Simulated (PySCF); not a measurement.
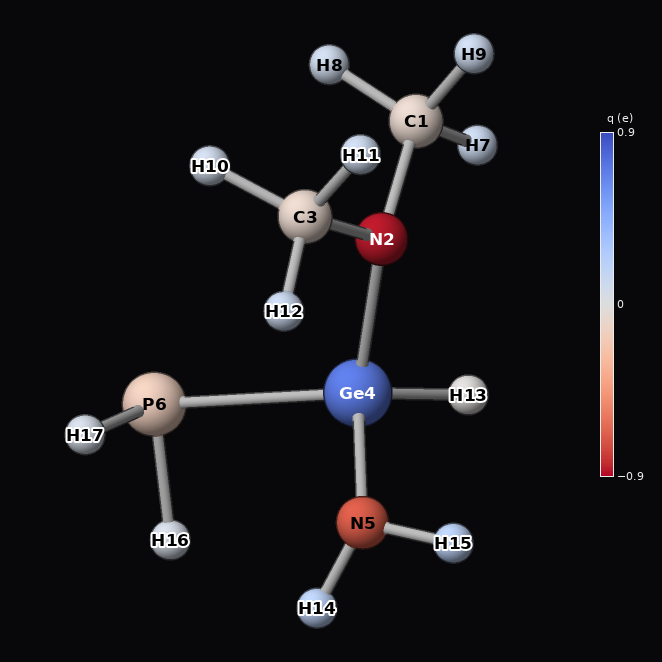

Atoms are coloured by their Mulliken charges. Computed geometry: PBE0-D3(BJ)/def2-SVP optimisation. No frequency run is at hand to confirm it as a minimum. Properties computed with PBE0/pcSseg-1 in benzene (IEF-PCM) (PySCF 2.14.0).

Give the Mulliken charges atom by atom.

```json
{"atom": "C1", "value (e)": "−0.07"}
{"atom": "N2", "value (e)": "−0.86"}
{"atom": "C3", "value (e)": "−0.08"}
{"atom": "Ge4", "value (e)": "0.69"}
{"atom": "N5", "value (e)": "−0.68"}
{"atom": "P6", "value (e)": "−0.14"}
{"atom": "H7", "value (e)": "0.12"}
{"atom": "H8", "value (e)": "0.10"}
{"atom": "H9", "value (e)": "0.11"}
{"atom": "H10", "value (e)": "0.09"}
{"atom": "H11", "value (e)": "0.11"}
{"atom": "H12", "value (e)": "0.12"}
{"atom": "H13", "value (e)": "−0.01"}
{"atom": "H14", "value (e)": "0.20"}
{"atom": "H15", "value (e)": "0.20"}
{"atom": "H16", "value (e)": "0.05"}
{"atom": "H17", "value (e)": "0.06"}
```

Mulliken values depend strongly on the basis set and can even reverse the polarity of a bond.

Run time: the PBE0/pcSseg-1 NMR shielding run behind this (17 atoms in its input) took 30 s on one thread (processor not recorded).
